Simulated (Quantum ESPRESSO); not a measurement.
# Easy axis of FePt with Quantum ESPRESSO

Wanted: the anisotropy energy of FePt and its cost.

Main program and level: Quantum ESPRESSO 7.5; PBE; plane waves with PseudoDojo 0.4.1 SR PBE standard potentials, then spin–orbit coupling on the fully relativistic files of the same set.

**1. Set-up**

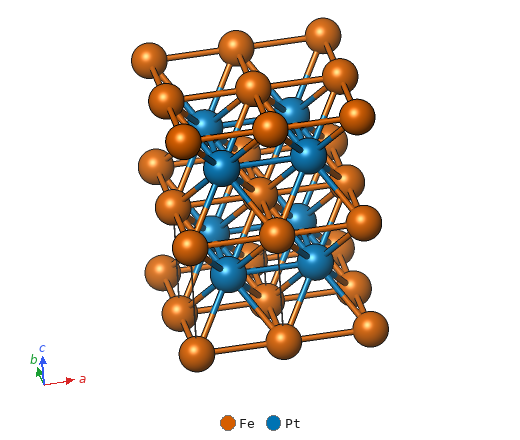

The starting structure, seen from a free direction (iron orange, platinum blue). 2×2×2 cells are drawn. Some periodic images of atoms are drawn too.

As a file:

```cif
data_structure
_symmetry_space_group_name_H-M 'P 1'
_symmetry_Int_Tables_number 1
_cell_length_a 2.7238
_cell_length_b 2.7238
_cell_length_c 3.7130
_cell_angle_alpha 90.000
_cell_angle_beta 90.000
_cell_angle_gamma 90.000
_cell_volume 27.55
loop_
_atom_site_label
_atom_site_type_symbol
_atom_site_fract_x
_atom_site_fract_y
_atom_site_fract_z
_atom_site_occupancy
Fe1 Fe 0.00000 0.00000 0.00000 1
Pt2 Pt 0.50000 0.50000 0.50000 1
```

The cell was typed by rule, not taken from a database of measured structures.

**2. Collinear run on scalar-relativistic files**

File pw.in:

```
&CONTROL
  calculation = 'scf'
  prefix = 'pwscf'
  outdir = './tmp'
  pseudo_dir = './pseudo'
  disk_io = 'low'
/
&SYSTEM
  ibrav = 0
  celldm(1) = 8
  nat = 2
  ntyp = 2
  ecutwfc = 72
  nbnd = 26
  occupations = 'smearing'
  smearing = 'fd'
  degauss = 0.00734986
  nspin = 2
  starting_magnetization(1) = 0.175
  starting_magnetization(2) = 0
/
&ELECTRONS
  conv_thr = 4d-11
  electron_maxstep = 150
  mixing_beta = 0.3
/
ATOMIC_SPECIES
Fe     55.8450 Fe.upf
Pt    195.0840 Pt.upf
CELL_PARAMETERS alat
   0.6434045022820    0.0000000000000    0.0000000000000
   0.0000000000000    0.6434045022820    0.0000000000000
   0.0000000000000    0.0000000000000    0.8770691375919
ATOMIC_POSITIONS crystal
Fe      0.0000000000    0.0000000000    0.0000000000
Pt      0.5000000000    0.5000000000    0.5000000000
K_POINTS automatic
8 8 8 0 0 0
```

The run is started by

```bash
$ OMP_NUM_THREADS=1 mpirun -n 8 pw.x -nk 8 -in pw.in > pw.out
```

Numbers of over 12 decimals in the logs are rounded to 6 here.

Output:

```text
Program PWSCF v.7.5 starts

     Message from routine setup:
     using ibrav=0 with symmetry is DISCOURAGED, use correct ibrav instead

     K-points division:     npool     =       8
     Subspace diagonalization in iterative solution of the eigenvalue problem:

     G-vector sticks info
     --------------------
     sticks:   dense  smooth     PW     G-vecs:    dense   smooth      PW
     Sum         601     601    185                15301    15301    2637

     Using Slab Decomposition

     bravais-lattice index     =            0
     lattice parameter (alat)  =       8.0000  a.u.
     unit-cell volume          =     185.8968 (a.u.)^3
     number of atoms/cell      =            2
     number of atomic types    =            2
     number of electrons       =        34.00
     number of Kohn-Sham states=           26
     kinetic-energy cutoff     =      72.0000  Ry
     charge density cutoff     =     288.0000  Ry
     scf convergence threshold =      4.0E-11
     mixing beta               =       0.3000
     number of iterations used =            8  plain     mixing
     Exchange-correlation= PBE
                           (   1   4   3   4   0   0   0)

     celldm(1)=   8.000000  celldm(2)=   0.000000  celldm(3)=   0.000000
     celldm(4)=   0.000000  celldm(5)=   0.000000  celldm(6)=   0.000000

     crystal axes: (cart. coord. in units of alat)
               a(1) = (   0.643405   0.000000   0.000000 )
               a(2) = (   0.000000   0.643405   0.000000 )
               a(3) = (   0.000000   0.000000   0.877069 )

     reciprocal axes: (cart. coord. in units 2 pi/alat)
               b(1) = (  1.554232  0.000000  0.000000 )
               b(2) = (  0.000000  1.554232  0.000000 )
               b(3) = (  0.000000  0.000000  1.140161 )

     PseudoPot. # 1 for Fe read from file:
     Fe.upf
     Pseudo is Norm-conserving + core correction, Zval = 16.0
     Generated using ONCVPSP code by D. R. Hamann
     Using radial grid of 1426 points,  6 beta functions with:
                l(1) =   0
                l(2) =   0
                l(3) =   1
                l(4) =   1
                l(5) =   2
                l(6) =   2

     PseudoPot. # 2 for Pt read from file:
     Pt.upf
     Pseudo is Norm-conserving + core correction, Zval = 18.0
     Generated using ONCVPSP code by D. R. Hamann
     Using radial grid of 1374 points,  8 beta functions with:
                l(1) =   0
                l(2) =   0
                l(3) =   1
                l(4) =   1
                l(5) =   2
                l(6) =   2
                l(7) =   3
                l(8) =   3

     atomic species   valence    mass     pseudopotential
     Fe               16.00    55.84500     Fe( 1.00)
     Pt               18.00   195.08400     Pt( 1.00)

     Starting magnetic structure
     atomic species   magnetization
     Fe              0.175
     Pt              0.000

     16 Sym. Ops., with inversion, found

   Cartesian axes

     site n.     atom                  positions (alat units)
         1        Fe     tau(   1) = (   0.0000000   0.0000000   0.0000000  )
         2        Pt     tau(   2) = (   0.3217023   0.3217023   0.4385346  )

     number of k points=    75  Fermi-Dirac smearing, width (Ry)=  0.0073
                       cart. coord. in units 2pi/alat
        k(    1) = (   0.0000000   0.0000000   0.0000000), wk =   0.0019531
        k(    2) = (   0.0000000   0.0000000   0.1425201), wk =   0.0039062
        k(    3) = (   0.0000000   0.0000000   0.2850402), wk =   0.0039062
        k(    4) = (   0.0000000   0.0000000   0.4275604), wk =   0.0039062
        k(    5) = (   0.0000000   0.0000000  -0.5700805), wk =   0.0019531
        [... 70 further k-points ...]

     Dense  grid:    15301 G-vectors     FFT dimensions: (  27,  27,  40)

     Generating pointlists ...
     new r_m :   0.2607 (alat units)  2.0853 (a.u.) for type    1
     new r_m :   0.2607 (alat units)  2.0853 (a.u.) for type    2

     Initial potential from superposition of free atoms

     starting charge      33.9995, renormalised to      34.0000
     Starting wfcs are   20 randomized atomic wfcs +    6 random wfcs

     Self-consistent Calculation

     iteration #  1     ecut=    72.00 Ry     beta= 0.30
     Davidson diagonalization with overlap
     ethr =  1.00E-02,  avg # of iterations =  4.3

     total energy              =    -510.86712976 Ry
     estimated scf accuracy    <       2.52963477 Ry

     total magnetization       =     1.57 Bohr mag/cell
     absolute magnetization    =     1.65 Bohr mag/cell

     iteration #  2     ecut=    72.00 Ry     beta= 0.30
     Davidson diagonalization with overlap
     ethr =  7.44E-03,  avg # of iterations =  1.9

     total energy              =    -511.45177763 Ry
     estimated scf accuracy    <       6.37790240 Ry

     total magnetization       =     1.87 Bohr mag/cell
     absolute magnetization    =     1.94 Bohr mag/cell

     iteration #  3     ecut=    72.00 Ry     beta= 0.30
     Davidson diagonalization with overlap
     ethr =  7.44E-03,  avg # of iterations =  1.2

     total energy              =    -511.85601592 Ry
     estimated scf accuracy    <       0.27960117 Ry

     total magnetization       =     3.19 Bohr mag/cell
     absolute magnetization    =     3.22 Bohr mag/cell

     [... further iterations left out ...]

     iteration # 12     ecut=    72.00 Ry     beta= 0.30
     Davidson diagonalization with overlap
     ethr =  7.03E-10,  avg # of iterations =  1.8

     total energy              =    -511.88941465 Ry
     estimated scf accuracy    <       0.00000001 Ry

     total magnetization       =     3.38 Bohr mag/cell
     absolute magnetization    =     3.56 Bohr mag/cell

     iteration # 13     ecut=    72.00 Ry     beta= 0.30
     Davidson diagonalization with overlap
     ethr =  3.08E-11,  avg # of iterations =  2.0

     total energy              =    -511.88941465 Ry
     estimated scf accuracy    <          1.4E-09 Ry

     total magnetization       =     3.38 Bohr mag/cell
     absolute magnetization    =     3.56 Bohr mag/cell

     iteration # 14     ecut=    72.00 Ry     beta= 0.30
     Davidson diagonalization with overlap
     ethr =  4.01E-12,  avg # of iterations =  2.0

     total energy              =    -511.88941466 Ry
     estimated scf accuracy    <          5.9E-11 Ry

     total magnetization       =     3.38 Bohr mag/cell
     absolute magnetization    =     3.56 Bohr mag/cell

     iteration # 15     ecut=    72.00 Ry     beta= 0.30
     Davidson diagonalization with overlap
     ethr =  1.75E-13,  avg # of iterations =  2.5

     Magnetic moment per site  (integrated on atomic sphere of radius R)
     atom   1 (R=0.261)  charge= 14.7134  magn=  3.0411
     atom   2 (R=0.261)  charge= 15.7959  magn=  0.4064

     End of self-consistent calculation

     Number of k-points >= 100: set verbosity='high' to print the bands.

     the Fermi energy is    20.7506 ev

!    total energy              =    -511.88941466 Ry
     estimated scf accuracy    <          2.5E-11 Ry
     smearing contrib. (-TS)   =      -0.00313692 Ry
     internal energy E=F+TS    =    -511.88627774 Ry

     The total energy is F=E-TS. E is the sum of the following terms:
     one-electron contribution =    -162.16835639 Ry
     hartree contribution      =     102.64790190 Ry
     xc contribution           =     -83.18483316 Ry
     ewald contribution        =    -369.18099009 Ry

     total magnetization       =     3.38 Bohr mag/cell
     absolute magnetization    =     3.56 Bohr mag/cell

     convergence has been achieved in  15 iterations

=------------------------------------------------------------------------------=
   JOB DONE.
=------------------------------------------------------------------------------=
```

Elapsed: 31 s, on 8 MPI ranks of Arm Neoverse N1, shared host; peak memory 0.54 GiB; 4.2 min of CPU time.

Spin moment in the atom's sphere by atom:

```tsv
atom	spin moment in the atom's sphere (μB)
Fe1	3.04
Pt2	0.41
```

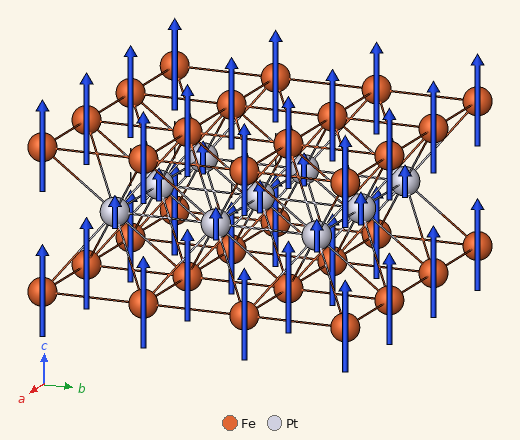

Spin moment in the atom's sphere as arrows, the longest 3.04 μB. Up and down stand for the sign. Arrows give size and sign along the axis of quantisation, drawn up and down the page. Each arrow also spans its atom, so small moments look longer than they are. 3×3×1 cells are drawn. Some periodic images of atoms are drawn too.

This step gave:

```yaml
smearing_term_ts: 0.04268 eV
magnetization: 3.381 μB
absolute_magnetization: 3.558 μB
final_state: ferromagnetic
```

**3. One pass along [001] on 6×6×6**

Each pass runs in a folder of its own that holds a copy of a collinear save from that input. The collinear spin density is turned to the axis, and its potential is diagonalised once with spin–orbit coupling on fully relativistic PseudoDojo files; the sums over occupied states, with the smearing term, are then compared.

File pass.in:

```
&CONTROL
  calculation = 'nscf'
  prefix = 'pwscf'
  outdir = './tmp'
  pseudo_dir = './pseudo_fr'
  disk_io = 'low'
/
&SYSTEM
  ibrav = 0
  celldm(1) = 8
  nat = 2
  ntyp = 2
  ecutwfc = 72
  nbnd = 48
  occupations = 'smearing'
  smearing = 'fd'
  degauss = 0.00734986
  noncolin = .true.
  lspinorb = .true.
  lforcet = .true.
  starting_magnetization(1) = 0.175
  angle1(1) = 0
  angle2(1) = 0
  starting_magnetization(2) = 0
  angle1(2) = 0
  angle2(2) = 0
/
&ELECTRONS
  conv_thr = 4d-11
  electron_maxstep = 150
  mixing_beta = 0.3
  startingpot = 'file'
  startingwfc = 'random'
  diago_thr_init = 1d-09
  diago_full_acc = .true.
/
ATOMIC_SPECIES
Fe     55.8450 Fe.upf
Pt    195.0840 Pt.upf
CELL_PARAMETERS alat
   0.6434045022820    0.0000000000000    0.0000000000000
   0.0000000000000    0.6434045022820    0.0000000000000
   0.0000000000000    0.0000000000000    0.8770691375919
ATOMIC_POSITIONS crystal
Fe      0.0000000000    0.0000000000    0.0000000000
Pt      0.5000000000    0.5000000000    0.5000000000
K_POINTS automatic
6 6 6 0 0 0
```

The run is started by

```bash
$ OMP_NUM_THREADS=1 mpirun -n 8 pw.x -nk 8 -in pass.in > pass.out
```

Output:

```text
[banner, memory and clock lines left out]
Program PWSCF v.7.5 starts

     Fixed quantization axis for GGA:     0.000000    0.000000    1.000000
     Message from routine setup:
     using ibrav=0 with symmetry is DISCOURAGED, use correct ibrav instead

     bravais-lattice index     =            0
     lattice parameter (alat)  =       8.0000  a.u.
     unit-cell volume          =     185.8968 (a.u.)^3
     number of atoms/cell      =            2
     number of atomic types    =            2
     number of electrons       =        34.00
     number of Kohn-Sham states=           48
     kinetic-energy cutoff     =      72.0000  Ry
     charge density cutoff     =     288.0000  Ry
     Exchange-correlation= PBE
                           (   1   4   3   4   0   0   0)
     Noncollinear calculation with spin-orbit

     [... lines left out ...]
     PseudoPot. # 1 for Fe read from file:
     Fe.upf
     Pseudo is Norm-conserving + core correction, Zval = 16.0

     PseudoPot. # 2 for Pt read from file:
     Pt.upf
     Pseudo is Norm-conserving + core correction, Zval = 18.0

     atomic species   valence    mass     pseudopotential
     Fe               16.00    55.84500     Fe( 1.00)
     Pt               18.00   195.08400     Pt( 1.00)

     16 Sym. Ops., with inversion, found

   Cartesian axes

     site n.     atom                  positions (alat units)
         1        Fe     tau(   1) = (   0.0000000   0.0000000   0.0000000  )
         2        Pt     tau(   2) = (   0.3217023   0.3217023   0.4385346  )

     number of k points=    40  Fermi-Dirac smearing, width (Ry)=  0.0073

     Dense  grid:    15301 G-vectors     FFT dimensions: (  27,  27,  40)

     Generating pointlists ...
     new r_m :   0.2607 (alat units)  2.0853 (a.u.) for type    1
     new r_m :   0.2607 (alat units)  2.0853 (a.u.) for type    2
     Message from routine read_rhog:
     some spin components not found

 -----------
Spin angles Theta, Phi (degree) =   0.0000  0.0000
 -----------

     The potential is recalculated from file :
     [... lines left out ...]
     Starting wfcs are random

     Band Structure Calculation
     Davidson diagonalization with overlap

     ethr =  1.00E-09,  avg # of iterations = 33.3

     End of band structure calculation

------
 eband, Ef (eV) =   -368.156040        20.808069
------
     [... lines left out ...]
     the Fermi energy is    20.8081 ev
     (compare with:    20.7506 eV, computed in scf)
```

Wall time 25 s (8 MPI ranks); peak memory 0.62 GiB; 3.4 min of CPU time.

**4. One pass along [100] on 6×6×6**

pass.in, as its differences from that of step 3:

```diff
@@ -21,6 +21,6 @@
   starting_magnetization(1) = 0.175
-  angle1(1) = 0
+  angle1(1) = 90
   angle2(1) = 0
   starting_magnetization(2) = 0
-  angle1(2) = 0
+  angle1(2) = 90
   angle2(2) = 0
```

Output:

```text
     [... lines left out ...]
Program PWSCF v.7.5 starts
     [... lines left out ...]
     number of atoms/cell      =            2
     [... lines left out ...]
     number of electrons       =        34.00
     number of Kohn-Sham states=           48
     kinetic-energy cutoff     =      72.0000  Ry
     charge density cutoff     =     288.0000  Ry
     [... lines left out ...]
     Noncollinear calculation with spin-orbit
     [... lines left out ...]
      8 Sym. Ops., with inversion, found
     [... lines left out ...]
     number of k points=    64  Fermi-Dirac smearing, width (Ry)=  0.0073
     [... lines left out ...]
Spin angles Theta, Phi (degree) =  90.0000  0.0000
     [... lines left out ...]
 eband, Ef (eV) =   -368.154925        20.806718
     [... lines left out ...]
     the Fermi energy is    20.8067 ev
     (compare with:    20.7506 eV, computed in scf)
```

Elapsed: 40 s, on 8 MPI ranks; peak memory 0.68 GiB.

**5. One pass along [001] on 8×8×8**

pass.in, as its differences from that of step 4:

```diff
@@ -21,6 +21,6 @@
   starting_magnetization(1) = 0.175
-  angle1(1) = 90
+  angle1(1) = 0
   angle2(1) = 0
   starting_magnetization(2) = 0
-  angle1(2) = 90
+  angle1(2) = 0
   angle2(2) = 0
@@ -47,2 +47,2 @@
 K_POINTS automatic
-6 6 6 0 0 0
+8 8 8 0 0 0
```

Output:

```text
     [... lines left out ...]
Program PWSCF v.7.5 starts
     [... lines left out ...]
     number of atoms/cell      =            2
     [... lines left out ...]
     number of electrons       =        34.00
     number of Kohn-Sham states=           48
     kinetic-energy cutoff     =      72.0000  Ry
     charge density cutoff     =     288.0000  Ry
     [... lines left out ...]
     Noncollinear calculation with spin-orbit
     [... lines left out ...]
     16 Sym. Ops., with inversion, found
     [... lines left out ...]
     number of k points=    75  Fermi-Dirac smearing, width (Ry)=  0.0073
     [... lines left out ...]
Spin angles Theta, Phi (degree) =   0.0000  0.0000
     [... lines left out ...]
 eband, Ef (eV) =   -368.149700        20.806968
     [... lines left out ...]
     the Fermi energy is    20.8070 ev
     (compare with:    20.7506 eV, computed in scf)
```

Wall time 49 s (8 MPI ranks); peak memory 0.7 GiB; 6.5 min of CPU time.

**6. One pass along [100] on 8×8×8**

pass.in, as its differences from that of step 5:

```diff
@@ -21,6 +21,6 @@
   starting_magnetization(1) = 0.175
-  angle1(1) = 0
+  angle1(1) = 90
   angle2(1) = 0
   starting_magnetization(2) = 0
-  angle1(2) = 0
+  angle1(2) = 90
   angle2(2) = 0
```

Output:

```text
     [... lines left out ...]
Program PWSCF v.7.5 starts
     [... lines left out ...]
     number of atoms/cell      =            2
     [... lines left out ...]
     number of electrons       =        34.00
     number of Kohn-Sham states=           48
     kinetic-energy cutoff     =      72.0000  Ry
     charge density cutoff     =     288.0000  Ry
     [... lines left out ...]
     Noncollinear calculation with spin-orbit
     [... lines left out ...]
      8 Sym. Ops., with inversion, found
     [... lines left out ...]
     number of k points=   125  Fermi-Dirac smearing, width (Ry)=  0.0073
     [... lines left out ...]
Spin angles Theta, Phi (degree) =  90.0000  0.0000
     [... lines left out ...]
     the Fermi energy is    20.8021 ev
     (compare with:    20.7506 eV, computed in scf)
```

Run time: 76 s. Hardware: 8 MPI ranks; peak memory 0.84 GiB.

**7. One pass along [001] on 11×11×11**

pass.in, as its differences from that of step 6:

```diff
@@ -21,6 +21,6 @@
   starting_magnetization(1) = 0.175
-  angle1(1) = 90
+  angle1(1) = 0
   angle2(1) = 0
   starting_magnetization(2) = 0
-  angle1(2) = 90
+  angle1(2) = 0
   angle2(2) = 0
@@ -47,2 +47,2 @@
 K_POINTS automatic
-8 8 8 0 0 0
+11 11 11 0 0 0
```

Output:

```text
     [... lines left out ...]
Program PWSCF v.7.5 starts
     [... lines left out ...]
     number of atoms/cell      =            2
     [... lines left out ...]
     number of electrons       =        34.00
     number of Kohn-Sham states=           48
     kinetic-energy cutoff     =      72.0000  Ry
     charge density cutoff     =     288.0000  Ry
     [... lines left out ...]
     Noncollinear calculation with spin-orbit
     [... lines left out ...]
     16 Sym. Ops., with inversion, found
     [... lines left out ...]
     number of k points=   126  Fermi-Dirac smearing, width (Ry)=  0.0073
     [... lines left out ...]
Spin angles Theta, Phi (degree) =   0.0000  0.0000
     [... lines left out ...]
     the Fermi energy is    20.8324 ev
     (compare with:    20.7506 eV, computed in scf)
```

Wall time 75 s (8 MPI ranks); peak memory 0.84 GiB; 10 min of CPU time.

**8. One pass along [100] on 11×11×11**

pass.in, as its differences from that of step 7:

```diff
@@ -21,6 +21,6 @@
   starting_magnetization(1) = 0.175
-  angle1(1) = 0
+  angle1(1) = 90
   angle2(1) = 0
   starting_magnetization(2) = 0
-  angle1(2) = 0
+  angle1(2) = 90
   angle2(2) = 0
```

Output:

```text
     [... lines left out ...]
Program PWSCF v.7.5 starts
     [... lines left out ...]
     number of atoms/cell      =            2
     [... lines left out ...]
     number of electrons       =        34.00
     number of Kohn-Sham states=           48
     kinetic-energy cutoff     =      72.0000  Ry
     charge density cutoff     =     288.0000  Ry
     [... lines left out ...]
     Noncollinear calculation with spin-orbit
     [... lines left out ...]
      8 Sym. Ops., with inversion, found
     [... lines left out ...]
     number of k points=   216  Fermi-Dirac smearing, width (Ry)=  0.0073
     [... lines left out ...]
Spin angles Theta, Phi (degree) =  90.0000  0.0000
     [... lines left out ...]
     the Fermi energy is    20.8267 ev
     (compare with:    20.7506 eV, computed in scf)
```

Wall time 2.1 min (8 MPI ranks); peak memory 1.1 GiB.

**9. The smearing term**

The sum of energies times occupations is what pw.x prints as eband (for fewer than 100 k points). With Fermi–Dirac smearing the quantity to compare holds −TS as well, computed here from the energies and weights in the run's XML file (meV a cell, from the first axis, mesh 11×11×11):

```tsv
axis	plain sum	−TS	free energy
[001]	0.0000	0.0000	0.0000
[100]	2.6142	-0.1022	2.5120
```

(Continued in part 2 of 2.)

[Logs and program files are shortened in this print: banners, set-up blocks, solver, clock and traceback lines can be left out without a mark of their own.]

[Logs are printed without paths, hosts, clocks, repeated set-up lines and the standing remarks that a program may print on its own settings, such as how far it seeks lower states.]

[Hosts, paths, dates, database ids (printed as entryN), source tags and the programs' standing remarks are cut or masked in the printed files.]

[Where a cell is said to come from a database of computed structures, the database is the Materials Project.]
